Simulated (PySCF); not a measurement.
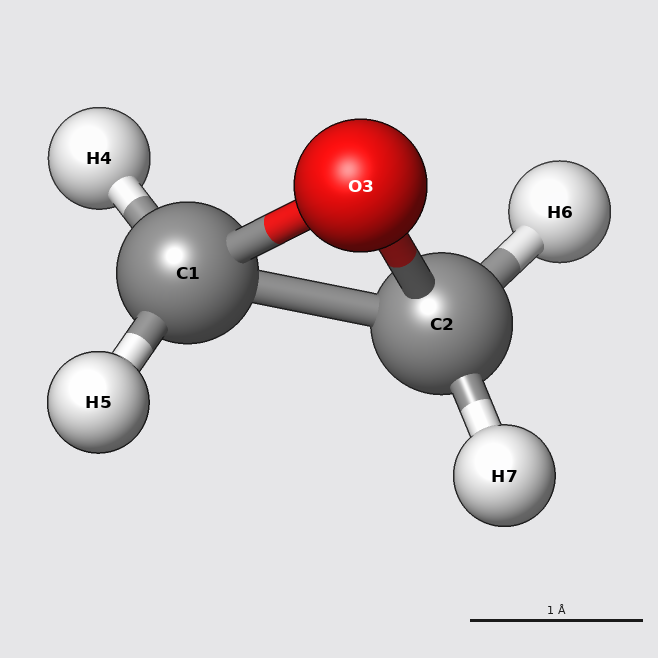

Orthographic view with a scale bar. Geometry: a frame of a GFN2-xTB molecular-dynamics simulation, not a minimum.

Give an XYZ file in the frame of the picture: x to the right, y up, z towards the viewer, origin at the mean of the atomic positions.

```xyz
7
C2H4O
C   -0.78   0.10   0.06
C    0.70  -0.20  -0.24
O    0.23   0.61   0.87
H   -1.30   0.77  -0.56
H   -1.30  -0.66   0.57
H    1.39   0.46  -0.87
H    1.07  -1.08   0.18
```

The PBE0/pcSseg-1 NMR shielding run behind this (7 atoms in its input) took 5 s of wall time on one thread (processor not recorded).
